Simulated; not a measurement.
# La: single-point calculation

System: La (P6₃/mmc, 2 atoms in the cell).
Method: DFT, LDA, dispersion d3bjatm, plane waves, PAW, no spin polarisation.

Figures and captions count atoms from 1; the log counts them from 0 in places.

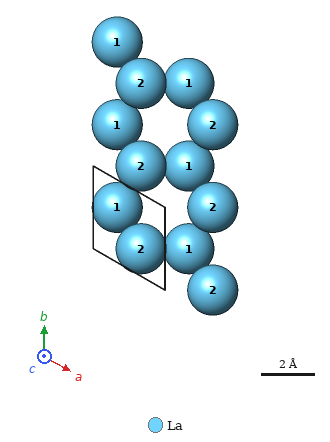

Figure 1. The structure (spheres-only view of the cell of the calculation, repeated 2 × 3 × 1, along the c axis; atoms are numbered from 1 in the order of the input). An atom can appear more than once, as a periodic image.

### The input
```yaml
crystal:
  lattice:
    - [3.1424276068, 0.0, 0.0]
    - [-1.5712138034, 2.7214221371, 0.0]
    - [0.0, 0.0, 5.3503136085]
  atoms:
    - { symbol: La, position: [0.3333333333, 0.6666666667, 0.25] }
    - { symbol: La, position: [0.6666666667, 0.3333333333, 0.75] }
kpoints:
  mp_grid: { grid: [10, 10, 6] }
scf:
  occupations: { method: fermi_dirac, width: 0.08 }
hamiltonian:
  xc: lda
  pseudopotentials: { kind: paw, core: large }
  dispersion: d3bjatm
output:
  forces: true
  stress: true
  eigenvalues: true
```

Run on 1 thread of Arm Neoverse V1, 112 GiB of memory available, shared host.

Launched with:
```bash
dft run input.yaml --threads 1 --pin off --max-ram 2048MiB --backend cpu --events-out ev --progress --plain --runs-dir out
```

### What the program printed
```
Warning: of La the run reads no dataset of the core that `hamiltonian.pseudopotentials.core` asks for: this build lists none beside the file that it uses, or the input names that file
Warning: the engine holds no damping parameters fitted to this dispersion correction and functional, so the run takes those fitted to pbe (hamiltonian.dispersion, under Limitations)
Engine: dft, aarch64-unknown-linux-gnu
Pseudopotentials: kind: paw
Pseudopotential: La, paw, valence charge 11, recommended cutoff 420 eV (normal), La.paw
Functional definition: SPW92
  exchange = slater_x
  correlation = pw_c
Crystal: 2 atoms, lattice volume = 45.755 Å³
Basis set: ecut = 420 eV, 893 PW (Γ)
Bands: 15, of which v1, the nominal top of the filled ones, is band 11 counted from 1 (10 counted from 0)
Symmetry: 24 space group operations
Space group: P63/mmc (ITA 194), of the structure as read, at distance tolerance 3.6e-5 Å
k-points: 56 of 600
Non-local potential: La, projectors of the file, l = 0: 3, l = 1: 2, l = 2: 2, l = 3: 3
PAW form: soft (Blöchl's): semilocal exchange-correlation on the pseudo side does not see the compensation charge
PAW frozen core: La, regenerated for the run's functional, and the local potential with it (the file was generated under x = pbe(κ = 0.804, μ = 0.2195149727645171), c = pbe(β = 0.06672455060314922))
PAW one-centre angular grid: La, 590 points (default); XC on 64 Gauss nodes
Initial density: superposition of atomic densities (neutral atoms: chi_scale 0, normalization atom), corrected by the library's trained network
Initial wavefunctions: pseudopotential atomic-orbital guess
Functional: x = slater, c = lda
SCF iter   1: F=—  HF=-12152.733126 eV  |F-HF|=—  |Δ(HF+E_count)|=         —  Δρ=6.63e-3  dr2=1.42e-2  ethr=1.77e-3  ⟨swp⟩=4.1  Hψ=4238  notcnv=0
preconditioner: auto → Kerker (q_TF=auto, 2.415 Å⁻¹)  [metal: Δε(μ)=0.041 eV  Ē_g=12.535 eV  σ=0.080 eV  W_gap=0.13  n_scr=10 (ndim 8)  ℏωp=23.3 eV  f_vac=0.000  D(μ)=1.52/eV (n_scr^D=10)]
SCF iter   2: F=—  HF=-12152.729948 eV  |F-HF|=—  |Δ(HF+E_count)|=   3.18e-3  Δρ=3.88e-3  dr2=4.75e-3  ethr=6.45e-5  ⟨swp⟩=2.1  Hψ=2060  notcnv=0
SCF iter   3: F=—  HF=-12152.728897 eV  |F-HF|=—  |Δ(HF+E_count)|=   1.05e-3  Δρ=4.81e-4  dr2=8.06e-5  ethr=2.16e-5  ⟨swp⟩=2.9  Hψ=1417  notcnv=0
SCF iter   4: F=—  HF=-12152.728890 eV  |F-HF|=—  |Δ(HF+E_count)|=   7.06e-6  Δρ=6.35e-5  dr2=1.12e-6  ethr=3.66e-7  ⟨swp⟩=2.2  Hψ=1068  notcnv=0
SCF iter   5: F=—  HF=-12152.728891 eV  |F-HF|=—  |Δ(HF+E_count)|=   4.28e-7  Δρ=2.18e-5  dr2=1.62e-7  ethr=5.10e-9  ⟨swp⟩=2.2  Hψ=1455  notcnv=0
SCF iter   6: F=-12152.728891 eV  HF=-12152.728891 eV  |F-HF|=3.06e-9  |Δ(HF+E_count)|=   1.27e-8  Δρ=7.30e-6  dr2=2.49e-8  ethr=4.55e-10  ⟨swp⟩=6.1  Hψ=4026  notcnv=0
SCF 1 converged in 6 iterations: F = -12152.728891 eV  dr2 = 2.49e-8
  greatest PAW one-centre occupation: 0.969 electrons in one spin orbital (limit 2), on the La atom at site 1 (counted from 0), in its partial waves of l = 0
```

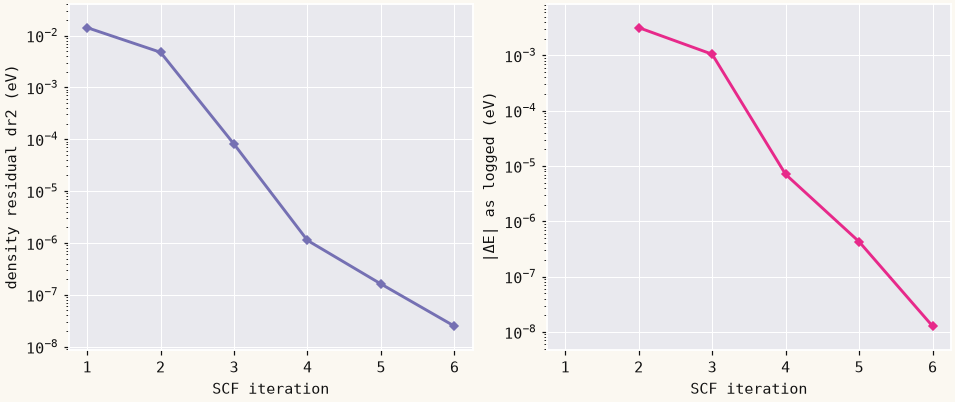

Figure 2. Convergence of the self-consistent field: density residual dr2 and size of the energy change against the SCF iteration. The residual falls at every step.

```
SCF converged after 6 iterations
Free energy (F): -12152.728891 eV
Harris-Foulkes:  -12152.728891 eV  (|F-HF|=3.06e-9)
Internal energy: -12152.693556 eV  (E = F + TS)
E sigma→0 (E₀):  -12152.711223 eV
Entropy (-TS):   -0.035335 eV (-17.668 meV/atom)
Fermi energy:    18.512609 eV
--- Per-component energies (eV) ---
  E_band       = 79.598417
  E_kinetic    = 409.665678
  E_local      = -339.832962  (includes V_loc(G=0)·N_el)
  E_nonlocal   = 200.552371
  E_hartree    = 125.433274
  E_xc         = -286.166694
  E_vxc        = -307.384467  (∫ρ·V_xc dr)
  E_paw        = -10489.532358  (= ΣΔE_a)
  E_vpaw       = -134.267489  (= ΣTr[D̂ρ^β])
  E_aug_tail   = -0.000000  (compensation charges beyond the density's cutoff)
  E_ewald      = -1772.227650
  E_disp       = -1.230646  (pairwise vdW)
  E_core_change = 0.645433  (= ΣΔE_core)
  E_smearing   = -0.035335  (= −TS)
  E_closure    = 0.000000  (closes the sum)
  Σ components = -12152.728891   (vs F -12152.728891, Δ=0.00e0)
--- Forces (eV/Å), atoms counted from 1 ---
  atom   1  La     0.00000000    -0.00000000     0.00000000
  atom   2  La    -0.00000000     0.00000000     0.00000000
  max |Σ_I F_I| component: 6.94e-18 eV/Å
--- Stress (GPa, compression-positive) ---
       13.428485       0.000000       0.000000
        0.000000      13.428485       0.000000
        0.000000       0.000000      11.823873
  P = ⅓ Tr σ = 12.8936 GPa (128.936 kbar)
--- Band table (eV; the first three rows and the last of 56) ---
  k-point 0: bands = ["-14.5643", "-13.6108", "-0.0621", "4.2449", "4.2449", "4.4278", "4.7554", "4.7554", "16.4864", "16.7165", "19.0917", "20.1373", "20.1459", "20.1459", "20.2753"]
  k-point 1: bands = ["-14.5079", "-13.6838", "0.1879", "4.0355", "4.2776", "4.2776", "4.7197", "4.7197", "16.5972", "17.1272", "19.0920", "19.7612", "20.1411", "20.1411", "20.1709"]
  k-point 2: bands = ["-14.3493", "-13.8753", "0.8917", "3.0707", "4.3682", "4.3682", "4.6233", "4.6233", "16.9146", "17.6674", "19.1812", "19.8849", "19.9110", "20.1648", "20.1648"]
  k-point 55: bands = ["-13.1522", "-13.1522", "0.6839", "0.6839", "1.6414", "1.6414", "3.6409", "3.6409", "16.9539", "16.9539", "18.1326", "18.1326", "20.2217", "20.2217", "20.5293"]
```

### Summary

| quantity | value |
| --- | --- |
| outcome | converged |
| space group (tolerance 0.01 Å) | P6₃/mmc (194) |
| electrons treated | 22 |
| free energy | −12152.7289 eV |
| Fermi energy | 18.513 eV |
| pressure | 12.89 GPa |
| largest force (length of the vector) | under 0.001 eV/Å |
| wall time | 2.7 s |
| peak memory | 0.31 GiB |

### Remarks

Settings chosen away from the usual ones: hamiltonian.dispersion = "d3bjatm", kpoints.mp_grid.grid = [10, 10, 6]. These settings are looser than, or depart from, a standard set-up, so the numbers are not reference values for this system. Notes on the run: the dispersion correction has no parameters fitted for this combination and takes those fitted for PBE.
